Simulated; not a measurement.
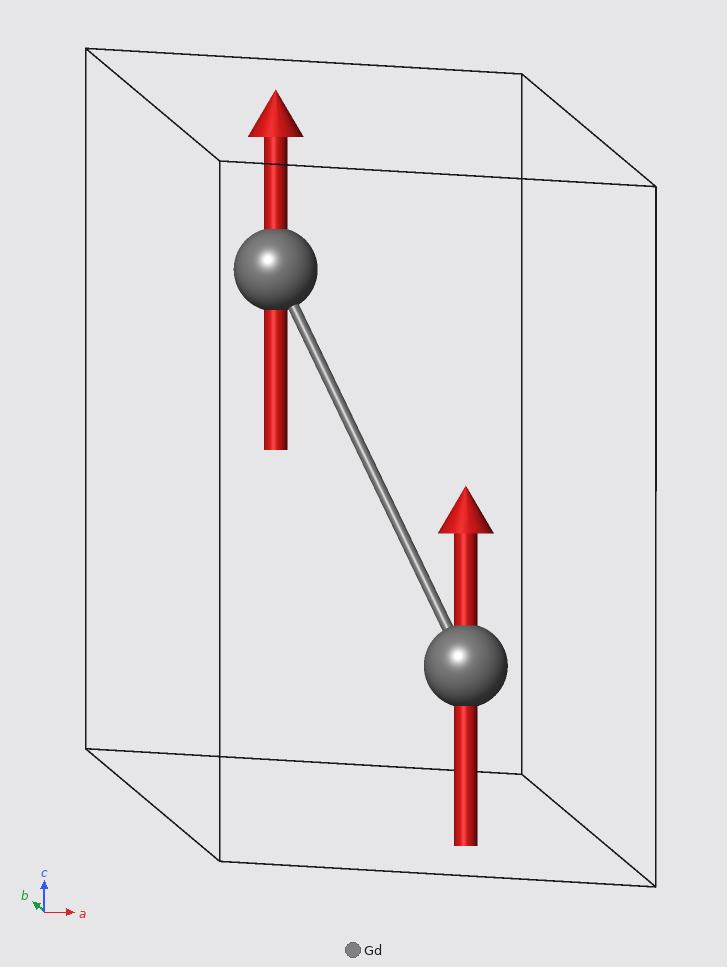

We look at a ball-and-stick model of the crystal slightly off an axis. The simulation cell is outlined; an atom on or near a face, edge or corner is repeated at each equivalent position. Arrows are the site magnetic moments above 0.25 μB; longer means larger, and red and blue are up and down (without spin-orbit coupling the axis itself is arbitrary).

This is the state reached for Gd. Theory: DFT r2SCAN, scalar-relativistic, plane waves, PAW. Numerical settings: 500 eV cutoff, a 14×14×8 sampling of the Brillouin zone, Gaussian smearing of 0.05 eV, collinear spins.

Question: Classify the order and state the moments.

Answer: Ferromagnetic (within this cell). Site moments: 2 Gd +7.6 μB. The net spin moment of the whole cell is 15.9 μB, including what lies between the atoms and on sites without an arrow.

Starting structure: the standard structure of this element. It was relaxed at fixed volume with DFT r2SCAN, scalar-relativistic, plane waves, PAW.

Cost: a run of the r2SCAN fixed-volume relaxation behind this (2 atoms in its input) took 2.3 min on 2 threads (processor not recorded). The program was a development build.
